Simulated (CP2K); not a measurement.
# Inner-shell spectrum of methanesulfonic acid, part 2 of 2

Wanted: line positions and strengths at the S L₂,₃ edge of methanesulfonic acid.

CP2K 2026.2; core excitations of methanesulfonic acid by linear-response TDDFT with core-valence separation.

So far. Step 4 (GW2X correction, S L₂,₃ edge): The lowest line over the strength cut lies at 172.97 eV, against 169.77 eV (PBEh(45%), aug-cc-pVDZ). Step 5 (Another functional, S L₂,₃ edge): The lowest line over the strength cut lies at 166.00 eV, against 169.77 eV (PBEh(45%), aug-cc-pVDZ).

## (6) Another basis, S L₂,₃ edge

Level of this step: core excitations by linear-response TDDFT with core-valence separation, all-electron GAPW, PBEh(45%), spin-orbit coupling (CP2K).

Changed: basis from aug-cc-pVDZ to pc-2.

Contents of run.inp:

```
&GLOBAL
  PROJECT mol
  RUN_TYPE ENERGY
  PRINT_LEVEL LOW
  PREFERRED_DIAG_LIBRARY SCALAPACK
&END GLOBAL
&FORCE_EVAL
  &DFT
    BASIS_SET_FILE_NAME EMSL_BASIS_SETS
    POTENTIAL_FILE_NAME POTENTIAL
    AUTO_BASIS RI_XAS MEDIUM
    CHARGE 0
    &MGRID
      CUTOFF 300
      REL_CUTOFF 50
      NGRIDS 5
    &END MGRID
    &QS
      METHOD GAPW
    &END QS
    &POISSON
      PERIODIC NONE
      PSOLVER WAVELET
    &END POISSON
    &SCF
      SCF_GUESS ATOMIC
      EPS_SCF 1.0E-07
      MAX_SCF 60
    &END SCF
    &RELATIVISTIC
      METHOD ZORA
      ZORA_TYPE MP
      TRANSFORMATION ATOM
    &END RELATIVISTIC
    &XC
      &XC_FUNCTIONAL
        &HYB_GGA_XC_PBEH
          _BETA 0.45
        &END HYB_GGA_XC_PBEH
      &END XC_FUNCTIONAL
      &HF
        FRACTION 0.45
        &MEMORY
          MAX_MEMORY 3600
        &END MEMORY
      &END HF
    &END XC
    &XAS_TDP
      &DONOR_STATES
        DEFINE_EXCITED BY_INDEX
        ATOM_LIST 2
        STATE_TYPES 2p
        N_SEARCH 9
        LOCALIZE
      &END DONOR_STATES
      TAMM_DANCOFF T
      N_EXCITED 16
      EXCITATIONS RCS_SINGLET
      EXCITATIONS RCS_TRIPLET
      SOC
      GRID S 150 200
      &KERNEL
        RI_REGION 3
        &XC_FUNCTIONAL
          &HYB_GGA_XC_PBEH
            _BETA 0.45
          &END HYB_GGA_XC_PBEH
        &END XC_FUNCTIONAL
        &EXACT_EXCHANGE
          FRACTION 0.45
        &END EXACT_EXCHANGE
      &END KERNEL
    &END XAS_TDP
    &LOCALIZE
    &END LOCALIZE
  &END DFT
  &SUBSYS
    &CELL
      ABC 12 12 12
      PERIODIC NONE
    &END CELL
    &TOPOLOGY
      &CENTER_COORDINATES
      &END CENTER_COORDINATES
    &END TOPOLOGY
    &COORD
      C     1.113741   -0.039577   -0.101404
      S    -0.578796    0.453008    0.160758
      O    -1.373681   -0.711862   -0.648086
      O    -0.820030    1.677823   -0.553162
      O    -0.912222    0.302480    1.559749
      H     1.278807   -1.016076    0.365647
      H     1.742341    0.723787    0.371774
      H     1.303161   -0.076948   -1.179397
      H    -1.753321   -1.312636    0.024120
    &END COORD
    &KIND C
      BASIS_SET pc-2
      POTENTIAL ALL
    &END KIND
    &KIND S
      BASIS_SET pc-2
      POTENTIAL ALL
    &END KIND
    &KIND O
      BASIS_SET pc-2
      POTENTIAL ALL
    &END KIND
    &KIND H
      BASIS_SET pc-2
      POTENTIAL ALL
    &END KIND
  &END SUBSYS
&END FORCE_EVAL
```

The run is started by

```
> OMP_NUM_THREADS=2 cp2k.psmp -i run.inp -o run.out
```

Numbers of over 12 decimals in the logs are rounded to 6 here.

The log of the run:

```text
 [... SCF ...]
 Total energy:                                              -665.869364
 [...]
  # Start of calculations for donor state of type 2p for atom   2 of kind S
    The following localized MO(s) have been associated with the donor state(s)
    based on the overlap with the components of a minimal STO basis:
                                             Spin   MO index     overlap(sum)
                                                1          7          1.70754
[...]
1         9      0.999
    Calculations done:
    First singlet XAS excitation energy (eV):                168.909949
    First triplet XAS excitation energy (eV):                168.293445
    First SOC XAS excitation energy (eV):                    167.991797
  !===========================================================================!
  !     End of TDDFPT driven X-rays absorption spectroscopy calculations      !
  !===========================================================================!
 ENERGY| Total FORCE_EVAL ( QS ) energy [hartree]           -665.869364
```

The job ended after 61 s (2 threads of Arm Neoverse V2, shared host; peak memory 2.1 GiB; 1.8 min of CPU time).

The lowest line over the strength cut lies at 168.01 eV, against 169.77 eV (PBEh(45%), aug-cc-pVDZ).

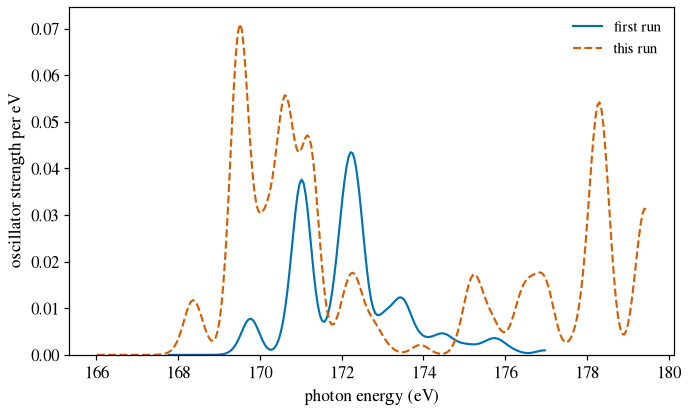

This run beside the first.

## (7) A changed run, S L₂,₃ edge

In this try the input is made faulty on purpose, to show what that does.

Contents of run.inp:

```
&GLOBAL
  PROJECT mol
  RUN_TYPE ENERGY
  PRINT_LEVEL LOW
  PREFERRED_DIAG_LIBRARY SCALAPACK
&END GLOBAL
&FORCE_EVAL
  &DFT
    BASIS_SET_FILE_NAME EMSL_BASIS_SETS
    POTENTIAL_FILE_NAME POTENTIAL
    AUTO_BASIS RI_XAS MEDIUM
    CHARGE 0
    &MGRID
      CUTOFF 300
      REL_CUTOFF 50
      NGRIDS 5
    &END MGRID
    &QS
      METHOD GAPW
    &END QS
    &POISSON
      PERIODIC NONE
      PSOLVER WAVELET
    &END POISSON
    &SCF
      SCF_GUESS RESTART
      EPS_SCF 1.0E-07
      MAX_SCF 60
    &END SCF
    &RELATIVISTIC
      METHOD ZORA
      ZORA_TYPE MP
      TRANSFORMATION ATOM
    &END RELATIVISTIC
    &XC
      &XC_FUNCTIONAL
        &HYB_GGA_XC_PBEH
          _BETA 0.45
        &END HYB_GGA_XC_PBEH
      &END XC_FUNCTIONAL
      &HF
        FRACTION 0.45
        &MEMORY
          MAX_MEMORY 3600
        &END MEMORY
      &END HF
    &END XC
    &XAS_TDP
      &DONOR_STATES
        DEFINE_EXCITED BY_INDEX
        ATOM_LIST 2
        STATE_TYPES 2p
        N_SEARCH 9
        LOCALIZE
      &END DONOR_STATES
      TAMM_DANCOFF T
      N_EXCITED 16
      EXCITATIONS RCS_SINGLET
      EXCITATIONS RCS_TRIPLET
      SOC
      GRID S 10 15
      &KERNEL
        RI_REGION 3
        &XC_FUNCTIONAL
          &HYB_GGA_XC_PBEH
            _BETA 0.45
          &END HYB_GGA_XC_PBEH
        &END XC_FUNCTIONAL
        &EXACT_EXCHANGE
          FRACTION 0.45
        &END EXACT_EXCHANGE
      &END KERNEL
    &END XAS_TDP
    &LOCALIZE
    &END LOCALIZE
  &END DFT
  &SUBSYS
    &CELL
      ABC 12 12 12
      PERIODIC NONE
    &END CELL
    &TOPOLOGY
      &CENTER_COORDINATES
      &END CENTER_COORDINATES
    &END TOPOLOGY
    &COORD
      C     1.113741   -0.039577   -0.101404
      S    -0.578796    0.453008    0.160758
      O    -1.373681   -0.711862   -0.648086
      O    -0.820030    1.677823   -0.553162
      O    -0.912222    0.302480    1.559749
      H     1.278807   -1.016076    0.365647
      H     1.742341    0.723787    0.371774
      H     1.303161   -0.076948   -1.179397
      H    -1.753321   -1.312636    0.024120
    &END COORD
    &KIND C
      BASIS_SET aug-cc-pVDZ
      POTENTIAL ALL
    &END KIND
    &KIND S
      BASIS_SET aug-cc-pVDZ
      POTENTIAL ALL
    &END KIND
    &KIND O
      BASIS_SET aug-cc-pVDZ
      POTENTIAL ALL
    &END KIND
    &KIND H
      BASIS_SET aug-cc-pVDZ
      POTENTIAL ALL
    &END KIND
  &END SUBSYS
&END FORCE_EVAL
```

The log of the run:

```text
 [... SCF ...]
 Total energy:                                              -665.729465
 [...]
  # Start of calculations for donor state of type 2p for atom   2 of kind S
    The following localized MO(s) have been associated with the donor state(s)
    based on the overlap with the components of a minimal STO basis:
                                             Spin   MO index     overlap(sum)
                                                1          7          1.68622
[...]
1         9      1.000
    Calculations done:
    First singlet XAS excitation energy (eV):                170.290686
    First triplet XAS excitation energy (eV):                169.750624
    First SOC XAS excitation energy (eV):                    169.448543
  !===========================================================================!
  !     End of TDDFPT driven X-rays absorption spectroscopy calculations      !
  !===========================================================================!
 ENERGY| Total FORCE_EVAL ( QS ) energy [hartree]           -665.729465
```

Run time: 13 s. Hardware: 2 threads; peak memory 1.3 GiB.

The input has a fault: the atomic grid of the kernel is far too coarse. The lowest line over the strength cut lies at 169.78 eV, against 169.77 eV (PBEh(45%), aug-cc-pVDZ).

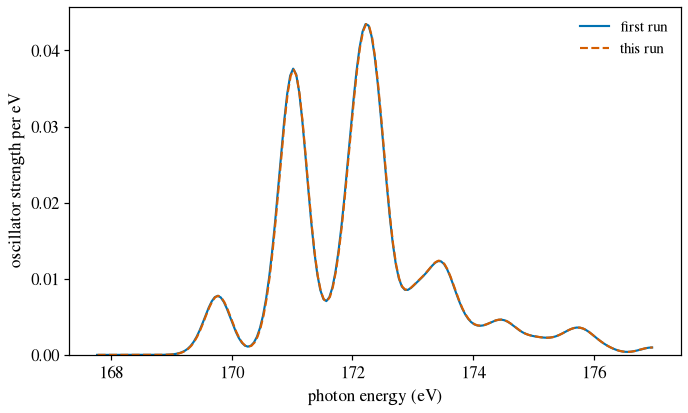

This run beside the first.

## (8) The S L₂,₃ edge level by level

```tsv
level	exact exchange (%)	S2 (eV)
PBE0	25	166.1
PBEh(45%)	45	169.8
PBEh(45%) + GW2X	45	173.0
```

First maxima of the broadened partial spectra.

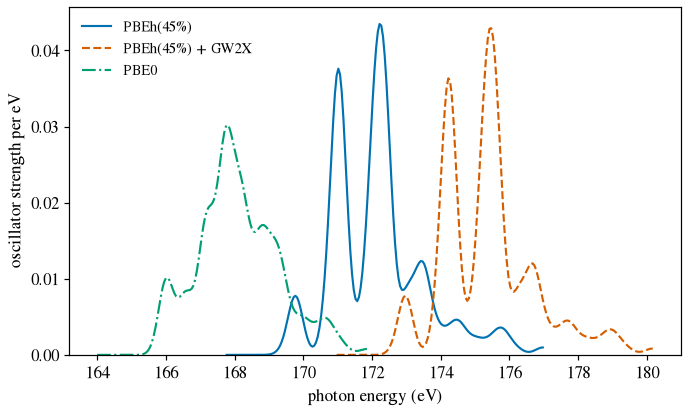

The spectrum at each level.

## (9) What came out

```json
{"S L₂,₃ edge, leading lines, PBEh(45%) + GW2X": "S2 172.97 eV"}
```

**Reading.** Lines are vertical, at one geometry, with no vibrational structure. GW2X ionisation energies and lines can be off by 1 to 2 eV either way, and a good line position may hide errors that cancel. Rydberg lines, and the discretised continuum above threshold, depend on the basis and the box.

[Banner, clock and machine lines of the logs are left out without a mark of their own.]

[Logs are printed without paths, hosts, clocks, repeated set-up lines and the standing remarks that a program may print on its own settings, such as how far it seeks lower states.]

[Hosts, paths, dates, database ids (printed as entryN), source tags and the programs' standing remarks are cut or masked in the printed files.]
